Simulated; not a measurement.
# 1T-PtTe2 bilayer (AA) in a perpendicular field

Wanted: the out-of-plane response of the 1T-PtTe2 bilayer (AA). A positive field points along +c.

Main program and level: unnamed code; plane-wave DFT, PBE-D3(BJ), built-in PAW.

## 1. The starting structure

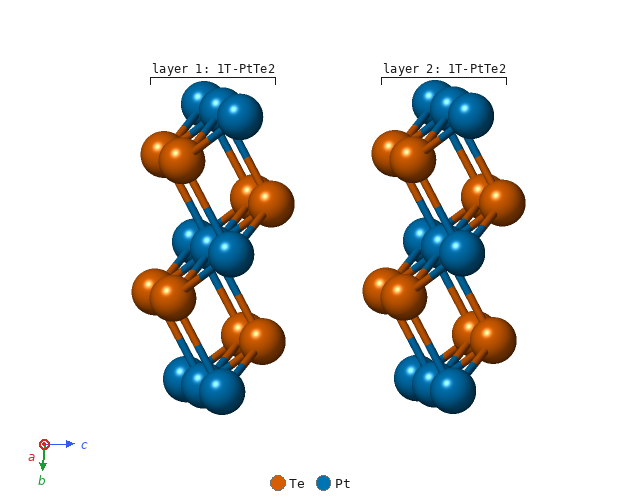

Start, viewed from the side, with the c axis across the page; tellurium orange, platinum blue. 2×2×1 cells are drawn. Some periodic images of atoms are drawn too.

The cell holds 6 atoms: 4 Te and 2 Pt. Its edges and angles: a = 4.020 Å, b = 4.020 Å, c = 47.397 Å, α = 90.0°, β = 90.0°, γ = 120.0°. Regions: layer 1: 1T-PtTe2, 3 atoms (2 Te and 1 Pt); layer 2: 1T-PtTe2, 3 atoms (2 Te and 1 Pt). Vacuum lies along c.

## 2. Relaxation

The starting cell is a guess, so the in-plane lattice and the atoms are relaxed first, with the slab cut off from its images along the normal.

input.yaml

```yaml
crystal:
  lattice:
    - [4.02, 0.0, 0.0]
    - [-2.01, 3.4814221232, 0.0]
    - [0.0, 0.0, 47.3966535508]
  atoms:
    - { symbol: Te, position: [0.6666666667, 0.3333333333, 0.4135313051] }
    - { symbol: Pt, position: [0.0, 0.0, 0.4393593604] }
    - { symbol: Te, position: [0.3333333333, 0.6666666667, 0.4651874157] }
    - { symbol: Te, position: [0.6666666667, 0.3333333333, 0.5348125843] }
    - { symbol: Pt, position: [0.0, 0.0, 0.5606406396] }
    - { symbol: Te, position: [0.3333333333, 0.6666666667, 0.5864686949] }
  periodic: [true, true, false]
kpoints:
  mp_grid: { grid: [12, 12, 1] }
hamiltonian:
  xc: pbe
  dispersion: d3bj
scf:
  occupations: { method: fermi_dirac, width: 0.05 }
  convergence: { dr2_threshold: 1.0e-09 }
relax:
  f_tol: 0.004
  max_steps: 90
  cell: {}
output:
  write_potential: true
  write_density: true
  volumetric_format: npy
```

Run with:

```sh
$ dft run input.yaml --threads 4 --pin off --max-ram 8192MiB --backend cpu --events-out ev --progress --plain --runs-dir out
```

Numbers of over 12 decimals in the logs are rounded to 6 here.

The log of the run:

```text
Warning: relax.cell: scf.convergence.dr2_threshold = 1e-9 eV is looser than the 1.81204173984e-10 eV advised for a relaxation that steers and ends on the stress (1e-10 eV for each atom of the cell: 6, times the square of relax.cell.stress_2d_tol = 0.05 N/m over 18.2 Å (the atoms' height at the walk's start and 5 Å past either face), 2.748e-2 GPa, over a crystal's default 0.05). What an SCF threshold leaves in a stress goes as its square root, and in the free energy as the threshold itself, and one threshold admits the most on a small cell: [figures from the program's tests cut] Set scf.convergence.dr2_threshold to 1.81204173984e-10 eV or tighter. [rest of the remark cut]
Engine: dft, x86_64-unknown-linux-gnu
Pseudopotentials: kind: paw
Pseudopotential: Te, paw, valence charge 16, recommended cutoff 420 eV (normal), Te.paw
Pseudopotential: Pt, paw, valence charge 18, recommended cutoff 420 eV (normal), Pt.paw
Functional definition: PBE
  parameter kappa = 0.804
  parameter beta = 0.066725
  exchange = pbe_x(kappa = kappa, mu = beta*pi^2/3)
  correlation = pbe_c(beta = beta)
Crystal: 6 atoms, lattice volume = 663.331 Å³
Basis set: ecut = 420 eV, 13011 PW (Γ), exchange–correlation on 54×54×640 points (8 copies of the dense FFT grid, shifted against one another)
Bands: 60, of which v1, the nominal top of the filled ones, is band 50 counted from 1 (49 counted from 0)
Symmetry: 12 space group operations
Space group: P-3m1 (ITA 164), of the structure as read, at distance tolerance 8.7e-5 Å
k-points: 19 of 144
Non-local potential: Te, projectors of the file, l = 0: 2, l = 1: 2, l = 2: 2, l = 3: 2
Non-local potential: Pt, projectors of the file, l = 0: 3, l = 1: 2, l = 2: 2, l = 3: 1
PAW form: soft (Blöchl's): semilocal exchange-correlation on the pseudo side does not see the compensation charge
PAW one-centre angular grid: Te, 590 points (default); XC on 64 Gauss nodes
PAW one-centre angular grid: Pt, 590 points (default); XC on 64 Gauss nodes
Initial density: superposition of atomic densities (neutral atoms: chi_scale 0, normalization atom), corrected by the library's trained network
Initial wavefunctions: pseudopotential atomic-orbital guess
Functional: x = pbe(κ = 0.804, μ = 0.219515), c = pbe(β = 0.066725)
SCF iter   1: F=—  HF=-52969.954852 eV  |F-HF|=—  |Δ(HF+E_count)|=         —  Δρ=1.37e-3  dr2=2.85e-2  ethr=1.77e-3  ⟨swp⟩=16.5  Hψ=7255  notcnv=0  defer=20
preconditioner: auto → LDOS  [insulator: Δε(μ)=0.272 eV  Ē_g=8.923 eV  σ=0.050 eV  W_gap=0.50  n_scr=108 (ndim 8)  ℏωp=9.6 eV  f_vac=0.746  D(μ)=1.06/eV (n_scr^D=8)  ε∞_Penn≈2.1  β→1.0]
SCF iter   2: F=—  HF=-52969.946333 eV  |F-HF|=—  |Δ(HF+E_count)|=   8.52e-3  Δρ=1.36e-3  dr2=4.42e-2  ethr=2.85e-5  ⟨swp⟩=4.8  Hψ=3471  notcnv=0  defer=53
SCF iter   3: F=—  HF=-52969.938935 eV  |F-HF|=—  |Δ(HF+E_count)|=   7.40e-3  Δρ=3.41e-4  dr2=5.33e-3  ethr=2.85e-5  ⟨swp⟩=3.2  Hψ=2291  notcnv=0  defer=53
SCF iter   4: F=—  HF=-52969.938259 eV  |F-HF|=—  |Δ(HF+E_count)|=   6.75e-4  Δρ=1.15e-4  dr2=2.98e-4  ethr=5.33e-6  ⟨swp⟩=3.1  Hψ=1903  notcnv=0  defer=53
SCF iter   5: F=—  HF=-52969.938196 eV  |F-HF|=—  |Δ(HF+E_count)|=   6.37e-5  Δρ=2.23e-5  dr2=4.71e-6  ethr=2.98e-7  ⟨swp⟩=4.1  Hψ=2552  notcnv=0  defer=53
SCF iter   6: F=—  HF=-52969.938341 eV  |F-HF|=—  |Δ(HF+E_count)|=   1.45e-4  Δρ=9.65e-6  dr2=1.07e-6  ethr=4.71e-9  ⟨swp⟩=3.5  Hψ=2609  notcnv=0  defer=53
SCF iter   7: F=—  HF=-52969.938341 eV  |F-HF|=—  |Δ(HF+E_count)|=   4.98e-7  Δρ=2.15e-6  dr2=6.58e-8  ethr=1.07e-9  ⟨swp⟩=3.0  Hψ=1986  notcnv=0  defer=53
SCF iter   8: F=—  HF=-52969.938341 eV  |F-HF|=—  |Δ(HF+E_count)|=   1.11e-7  Δρ=1.12e-6  dr2=9.20e-9  ethr=6.58e-11  ⟨swp⟩=3.7  Hψ=2455  notcnv=0  defer=53
SCF iter   9: F=-52969.938341 eV  HF=-52969.938341 eV  |F-HF|=6.40e-9  |Δ(HF+E_count)|=   3.78e-8  Δρ=2.20e-7  dr2=2.75e-10  ethr=1.00e-12  ⟨swp⟩=9.8  Hψ=9085  notcnv=0
SCF 1 converged in 9 iterations: F = -52969.938341 eV  dr2 = 2.75e-10
  greatest PAW one-centre occupation: 1.000 electrons in one spin orbital (limit 2), on the Pt atom at site 4 (counted from 0), in its partial waves of l = 0
relax step   1: F+E_penalty+E_count = -52969.93834121 eV  Δ(F+E_penalty+E_count) = +0.000e0 eV  max|allowed force component| = 2.008e0 eV/Å  Δτ_max = 0.0000 Å  P = +8.386 N/m  Ω = 663.331 Å³  fix = [c, alpha, beta]  reactions: c +0.000 N/m  (9 SCF iters, accepted)
Crystal: 6 atoms, lattice volume = 671.021 Å³
Basis set: ecut = 420 eV, 13131 PW (Γ), exchange–correlation on 54×54×640 points (8 copies of the dense FFT grid, shifted against one another)
Initial density: handed on by an earlier stage of this run
Initial wavefunctions: those handed on with the density
iter 1 solved again at ethr=1.41e-4 eV; its pass at ethr=3.10e-3 eV (dr2=1.41e-1 eV) is discarded
SCF iter   1: F=—  HF=-52970.570316 eV  |F-HF|=—  |Δ(HF+E_count)|=         —  Δρ=5.08e-3  dr2=1.46e-1  ethr=1.41e-4  ⟨swp⟩=4.8  Hψ=7260  notcnv=0
preconditioner: auto → LDOS  [metal: Δε(μ)=0.062 eV  Ē_g=8.336 eV  σ=0.050 eV  W_gap=0.28  n_scr=106 (ndim 8)  ℏωp=9.5 eV  f_vac=0.738  D(μ)=2.20/eV (n_scr^D=10)  β→1.0]
SCF iter   2: F=—  HF=-52970.573346 eV  |F-HF|=—  |Δ(HF+E_count)|=   3.03e-3  Δρ=2.63e-3  dr2=1.19e-1  ethr=1.41e-4  ⟨swp⟩=4.7  Hψ=3279  notcnv=0  defer=14
SCF iter   3: F=—  HF=-52970.549708 eV  |F-HF|=—  |Δ(HF+E_count)|=   2.36e-2  Δρ=6.90e-4  dr2=7.08e-3  ethr=1.19e-4  ⟨swp⟩=3.9  Hψ=2506  notcnv=0  defer=32
SCF iter   4: F=—  HF=-52970.548200 eV  |F-HF|=—  |Δ(HF+E_count)|=   1.51e-3  Δρ=1.71e-4  dr2=3.28e-4  ethr=7.08e-6  ⟨swp⟩=3.1  Hψ=2350  notcnv=0  defer=35
SCF iter   5: F=—  HF=-52970.548254 eV  |F-HF|=—  |Δ(HF+E_count)|=   5.44e-5  Δρ=4.03e-5  dr2=1.19e-5  ethr=3.28e-7  ⟨swp⟩=4.2  Hψ=2702  notcnv=0  defer=35
SCF iter   6: F=—  HF=-52970.548255 eV  |F-HF|=—  |Δ(HF+E_count)|=   1.07e-6  Δρ=1.32e-5  dr2=2.15e-6  ethr=1.19e-8  ⟨swp⟩=3.4  Hψ=2474  notcnv=0  defer=35
SCF iter   7: F=—  HF=-52970.548379 eV  |F-HF|=—  |Δ(HF+E_count)|=   1.24e-4  Δρ=4.92e-6  dr2=3.70e-7  ethr=2.15e-9  ⟨swp⟩=3.2  Hψ=2254  notcnv=0  defer=35
SCF iter   8: F=—  HF=-52970.548379 eV  |F-HF|=—  |Δ(HF+E_count)|=   3.56e-8  Δρ=1.33e-6  dr2=1.74e-8  ethr=3.70e-10  ⟨swp⟩=3.0  Hψ=1822  notcnv=0  defer=35
SCF iter   9: F=—  HF=-52970.548379 eV  |F-HF|=—  |Δ(HF+E_count)|=   1.73e-7  Δρ=3.47e-7  dr2=1.53e-9  ethr=1.74e-11  ⟨swp⟩=3.2  Hψ=2271  notcnv=0  defer=35
SCF iter  10: F=-52970.548379 eV  HF=-52970.548379 eV  |F-HF|=1.76e-9  |Δ(HF+E_count)|=   5.19e-8  Δρ=9.50e-8  dr2=7.49e-11  ethr=1.00e-12  ⟨swp⟩=11.1  Hψ=7726  notcnv=0
SCF 2 converged in 10 iterations: F = -52970.548379 eV  dr2 = 7.49e-11
[...]
SCF iter   8: F=—  HF=-52970.701002 eV  |F-HF|=—  |Δ(HF+E_count)|=   2.89e-7  Δρ=2.21e-6  dr2=9.73e-8  ethr=4.88e-10  ⟨swp⟩=3.0  Hψ=2125  notcnv=0  defer=13
SCF iter   9: F=—  HF=-52970.701002 eV  |F-HF|=—  |Δ(HF+E_count)|=   1.01e-7  Δρ=9.36e-7  dr2=5.60e-9  ethr=9.73e-11  ⟨swp⟩=3.1  Hψ=2171  notcnv=0  defer=13
SCF iter  10: F=-52970.701002 eV  HF=-52970.701002 eV  |F-HF|=3.56e-9  |Δ(HF+E_count)|=   1.23e-8  Δρ=2.86e-7  dr2=7.02e-10  ethr=1.00e-12  ⟨swp⟩=12.5  Hψ=8642  notcnv=0
SCF 3 converged in 10 iterations: F = -52970.701002 eV  dr2 = 7.02e-10
relax step   3: F+E_penalty+E_count = -52970.70100248 eV  Δ(F+E_penalty+E_count) = -1.526e-1 eV  max|allowed force component| = 1.976e-1 eV/Å  Δτ_max = 0.1949 Å  P = -0.899 N/m  Ω = 657.138 Å³  energy of the carried Pulay correction = +3.779e-4 eV  fix = [c, alpha, beta]  reactions: c -0.000 N/m  (10 SCF iters, accepted)
[...]
relax step   4: F+E_penalty+E_count = -52970.70188498 eV  Δ(F+E_penalty+E_count) = -8.825e-4 eV  max|allowed force component| = 2.747e-1 eV/Å  Δτ_max = 0.1496 Å  P = +0.616 N/m  Ω = 657.070 Å³  energy of the carried Pulay correction = +3.820e-4 eV  fix = [c, alpha, beta]  reactions: c +0.000 N/m  (10 SCF iters, accepted)
[...]
relax step   5: F+E_penalty+E_count = -52970.71942593 eV  Δ(F+E_penalty+E_count) = -1.754e-2 eV  max|allowed force component| = 2.397e-2 eV/Å  Δτ_max = 0.0713 Å  P = +0.086 N/m  Ω = 659.708 Å³  energy of the carried Pulay correction = +2.206e-4 eV  fix = [c, alpha, beta]  reactions: c +0.000 N/m  (9 SCF iters, accepted)
[...]
relax step   6: F+E_penalty+E_count = -52970.71951131 eV  Δ(F+E_penalty+E_count) = -8.539e-5 eV  max|allowed force component| = 8.883e-3 eV/Å  Δτ_max = 0.0038 Å  P = -0.049 N/m  Ω = 659.887 Å³  energy of the carried Pulay correction = +2.097e-4 eV  fix = [c, alpha, beta]  reactions: c -0.000 N/m  (7 SCF iters, accepted)
[...]
relax step   7: F+E_penalty+E_count = -52970.71953161 eV  Δ(F+E_penalty+E_count) = -2.030e-5 eV  max|allowed force component| = 3.753e-5 eV/Å  Δτ_max = 0.0005 Å  P = -0.002 N/m  Ω = 659.756 Å³  energy of the carried Pulay correction = +2.177e-4 eV  fix = [c, alpha, beta]  reactions: c -0.000 N/m  (6 SCF iters, accepted)
Initial wavefunctions: pseudopotential atomic-orbital guess (no wavefunctions were taken with the density)
iter 1 solved again at ethr=8.39e-7 eV; its pass at ethr=3.10e-3 eV (dr2=8.39e-4 eV) is discarded
SCF iter   1: F=—  HF=-52970.719227 eV  |F-HF|=—  |Δ(HF+E_count)|=         —  Δρ=4.31e-6  dr2=3.43e-8  ethr=8.39e-7  ⟨swp⟩=5.8  Hψ=11727  notcnv=0
eigensolver tolerance schedule: the retry pair's looser diagonalisation over-reported the residual by 24444.39 of it (diagonalisation noise at an unbounded share of the residual, at the tolerance the schedule requests for it); recorded, not acted on — ethr = c·dr2/N_el stays at c = 1.0e-1
SCF iter   2: F=—  HF=-52970.719323 eV  |F-HF|=—  |Δ(HF+E_count)|=   9.68e-5  Δρ=2.69e-6  dr2=6.48e-8  ethr=3.43e-11  ⟨swp⟩=5.9  Hψ=4590  notcnv=0
SCF iter   3: F=—  HF=-52970.719323 eV  |F-HF|=—  |Δ(HF+E_count)|=   1.57e-8  Δρ=9.75e-7  dr2=4.70e-9  ethr=3.43e-11  ⟨swp⟩=3.0  Hψ=2280  notcnv=0
SCF iter   4: F=—  HF=-52970.719323 eV  |F-HF|=—  |Δ(HF+E_count)|=   5.77e-9  Δρ=3.51e-7  dr2=1.49e-9  ethr=4.70e-12  ⟨swp⟩=3.0  Hψ=2475  notcnv=0
SCF iter   5: F=-52970.719323 eV  HF=-52970.719323 eV  |F-HF|=1.75e-10  |Δ(HF+E_count)|=  1.82e-10  Δρ=1.35e-7  dr2=2.17e-10  ethr=1.00e-12  ⟨swp⟩=19.5  Hψ=8937  notcnv=0
SCF 8 converged in 5 iterations: F = -52970.719323 eV  dr2 = 2.17e-10
relax step   8: F+E_penalty+E_count = -52970.71932333 eV  Δ(F+E_penalty+E_count) = +2.083e-4 eV  max|allowed force component| = 3.278e-5 eV/Å  Δτ_max = 0.0000 Å  P = -0.004 N/m  Ω = 659.756 Å³  fix = [c, alpha, beta]  reactions: c -0.000 N/m  stress off target by 3.63e-3 N/m on what of the cell is left free  SCF on the basis re-selected at this cell (its energy is not comparable with the rows above)  (5 SCF iters)
basis re-selected at this cell: Δ(F+E_penalty+E_count) = +2.083e-4 eV, ΔP = -0.001 N/m vs the last step (what re-selecting the basis moved, of the pressure what is left beyond the Pulay correction that the steps carried, after the strain that the cell walked since its last selection, with what the two solves' SCF thresholds leave and, on support functions, any second-order correction that the steps lacked; it is no m [...]
WARN: The output density's exchange-correlation potential varies sharply where the density is thin. Do not read a vacuum level from v_tot or v_xc, or from such a field of the output density. On a cell that repeats whose density bears no net charge and no dipole along the vacuum's axis use v_es (v_loc + v_h of the components); under efield.dipole_correction with no amplitude use v_es + v_field, which holds any externa [...]
SCF converged after 5 iterations
Free energy (F): -52970.719323 eV
Harris-Foulkes:  -52970.719323 eV  (|F-HF|=1.75e-10)
Internal energy: -52970.700459 eV  (E = F + TS)
E sigma→0 (E₀):  -52970.709891 eV
Entropy (-TS):   -0.018864 eV (-3.144 meV/atom)
Fermi energy:    -4.260785 eV
--- Per-component energies (eV) ---
  E_band       = -3201.807215
  E_kinetic    = 2000.904817
  E_local      = -565115.878995  (includes V_loc(G=0)·N_el)
  E_nonlocal   = -843.115250
  E_hartree    = 281940.028176
  E_xc         = -1022.484154
  E_vxc        = -1024.620486  (∫ρ·V_xc dr)
  E_paw        = -37558.584446  (= ΣΔE_a)
  E_vpaw       = -2099.149930  (= ΣTr[D̂ρ^β])
  E_aug_tail   = -0.000273  (compensation charges beyond the density's cutoff)
  E_ewald      = 267631.116123
  E_disp       = -2.686457  (pairwise vdW)
  E_smearing   = -0.018864  (= −TS)
  E_closure    = 0.000000  (closes the sum)
  Σ components = -52970.719323   (vs F -52970.719323, Δ=0.00e0)
--- Forces (eV/Å), atoms counted from 1 ---
  atom   1  Te    -0.00000000     0.00000000    -0.00001938
  atom   2  Pt     0.00000000    -0.00000000    -0.00003278
  atom   3  Te     0.00000000    -0.00000000     0.00001761
  atom   4  Te     0.00000000     0.00000000    -0.00001761
  atom   5  Pt    -0.00000000     0.00000000     0.00003278
  atom   6  Te    -0.00000000    -0.00000000     0.00001938
  max |Σ_I F_I| component: 3.40e-18 eV/Å
--- 2D stress c σ (N/m, compression-positive) ---
       -0.003627       0.000000      -0.000000
        0.000000      -0.003627      -0.000000
       -0.000000      -0.000000      -0.000000
  P = ½ c Tr σ = -0.0036 N/m
--- Band table (eV; the first three rows and the last of 19) ---
  k-point 0: bands = [... 46 lower, -5.2327, -4.7790, -4.7790, -3.9550, -2.9150, -2.9150, -2.2660, -2.2660, ... 6 higher]
  k-point 1: bands = [... 46 lower, -5.3058, -5.0626, -4.8212, -3.8498, -3.2267, -3.0481, -2.7827, -2.3266, ... 6 higher]
  k-point 2: bands = [... 46 lower, -5.5502, -5.2510, -5.0096, -4.6877, -3.6594, -3.2660, -2.9383, -2.4310, ... 6 higher]
  k-point 18: bands = [... 46 lower, -6.8277, -6.8277, -6.2652, -6.2652, -4.2127, -4.2127, -2.7360, -2.7360, ... 6 higher]
  the weakly bound empty levels are not read free of the cell's end (no_gap_told)
--- Relaxed structure (7 steps of the walk, 7 accepted, 1 SCFs on fresh bases) ---
  F+E_penalty+E_count = -52970.71932333 eV   max|allowed force component| = 3.278e-5 eV/Å   (the final SCF, on the basis selected at the relaxed cell)
  cell:  # Å, volume = 659.7558 Å³
    - [4.009151, 0, 0]
    - [-2.004576, 3.472027, 0]
    - [0, 0, 47.3966535508]
  atoms:
    - { symbol: Te, position: [0.666667, 0.333333, 0.415865] }
    - { symbol: Pt, position: [1.5880463639915174e-18, 3.1760927279830328e-18, 0.445663] }
    - { symbol: Te, position: [0.333333, 0.666667, 0.474321] }
    - { symbol: Te, position: [0.666667, 0.333333, 0.525679] }
    - { symbol: Pt, position: [-1.5880463639915162e-18, -3.1760927279830324e-18, 0.554337] }
    - { symbol: Te, position: [0.333333, 0.666667, 0.584135] }
```

Wall time 2.6 min (4 threads of Intel Xeon at 2.70GHz, shared host); peak memory 1.6 GiB.

Step by step:

```csv
step,energy less that of the first step (eV),largest force component (eV/Å),volume (Å³)
1,0.0000,2.0078,663.33
2,-0.6100,0.3803,671.02
3,-0.7627,0.1976,657.14
4,-0.7635,0.2747,657.07
5,-0.7811,0.0240,659.71
6,-0.7812,0.0089,659.89
7,-0.7812,0.0000,659.76
8*,-0.7810,0.0000,659.76
```

Relaxation steps marked * repeat the geometry before them on a plane-wave basis chosen anew for their cell, so energy and pressure can jump there.

The run keeps the 12 symmetry operations that it works with, so distortions that break them were not tested.

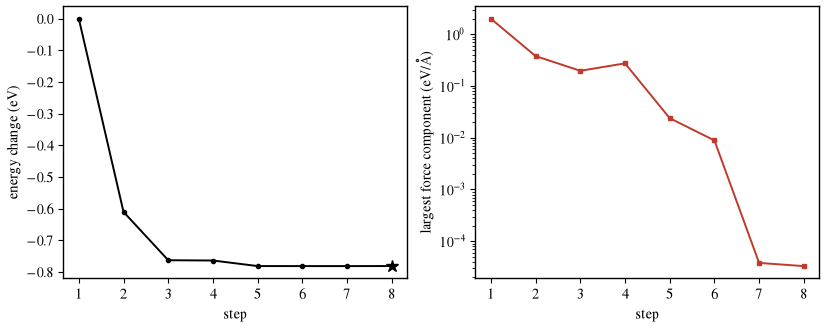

Energy and largest force along the relaxation. Stars mark steps on a basis chosen anew.

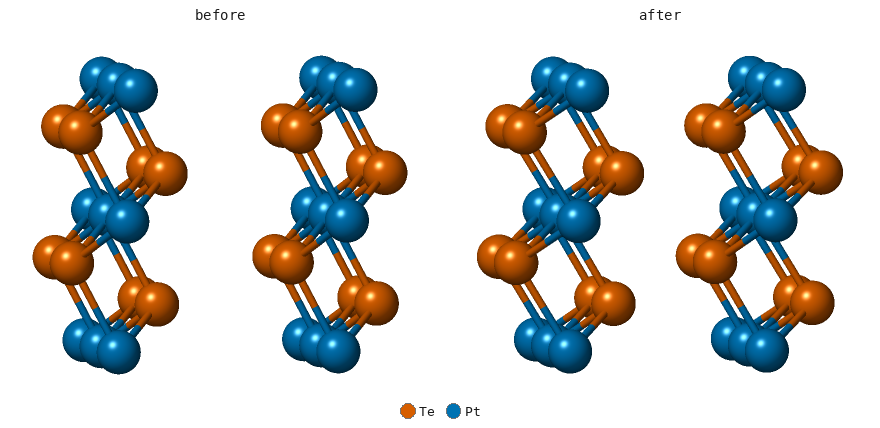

The structure before and after the relaxation, drawn at the same scale.

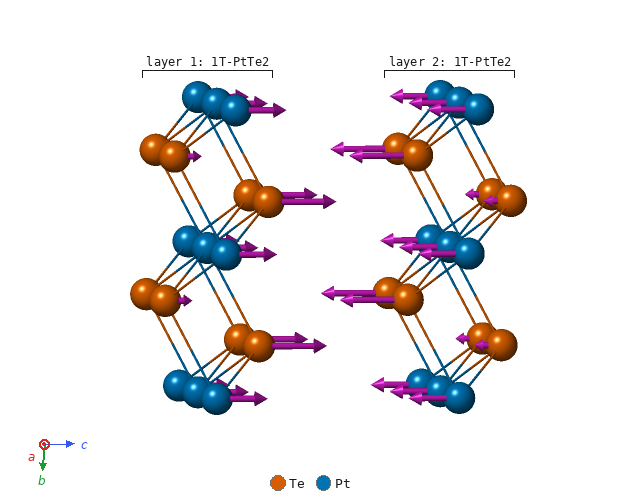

Displacements in the relaxation, exaggerated, measured against the changing cell; the longest in the cell stands for 0.43 Å. 2×2×1 cells are drawn. Some periodic images of atoms are drawn too.

```
cell as run  before  after  change
      a (Å)   4.020  4.009  -0.3 %
      b (Å)   4.020  4.009  -0.3 %
```

The atoms that moved most (Å, along periodic axes as changes of fractional coordinates times the final cell, across vacuum about the mean position):

| atom | dx | dy | dz | length |
| --- | --- | --- | --- | --- |
| Te4 | 0.000 | 0.000 | -0.433 | 0.433 |
| Te3 | 0.000 | 0.000 | 0.433 | 0.433 |
| Pt2 | 0.000 | 0.000 | 0.299 | 0.299 |
| Pt5 | 0.000 | 0.000 | -0.299 | 0.299 |
| Te1 | 0.000 | 0.000 | 0.111 | 0.111 |
| Te6 | 0.000 | 0.000 | -0.111 | 0.111 |

The relaxed structure:

```cif
data_structure
_symmetry_space_group_name_H-M 'P 1'
_symmetry_Int_Tables_number 1
_cell_length_a 4.0092
_cell_length_b 4.0092
_cell_length_c 47.3967
_cell_angle_alpha 90.000
_cell_angle_beta 90.000
_cell_angle_gamma 120.000
_cell_volume 659.76
loop_
_atom_site_label
_atom_site_type_symbol
_atom_site_fract_x
_atom_site_fract_y
_atom_site_fract_z
_atom_site_occupancy
Te1 Te 0.66667 0.33333 0.41586 1
Pt2 Pt 0.00000 0.00000 0.44566 1
Te3 Te 0.33333 0.66667 0.47432 1
Te4 Te 0.66667 0.33333 0.52568 1
Pt5 Pt 0.00000 0.00000 0.55434 1
Te6 Te 0.33333 0.66667 0.58414 1
```

This step gave:

| Property | Result |
| --- | --- |
| energy at zero smearing | -52970.7099 eV |

The lattice constant a goes from 4.020 to 4.009 Å.

(Part 1 of 2 ends here.)

[Logs are printed without paths, hosts, clocks, repeated set-up lines and the standing remarks that a program may print on its own settings, such as how far it seeks lower states.]

[Hosts, paths, dates, database ids (printed as entryN), source tags and the programs' standing remarks are cut or masked in the printed files.]

[Maps of the electrostatic potential energy from the program leave out the sawtooth potential of an applied field or a dipole correction, so their vacuum need not be flat; planar profiles and work functions include it.]
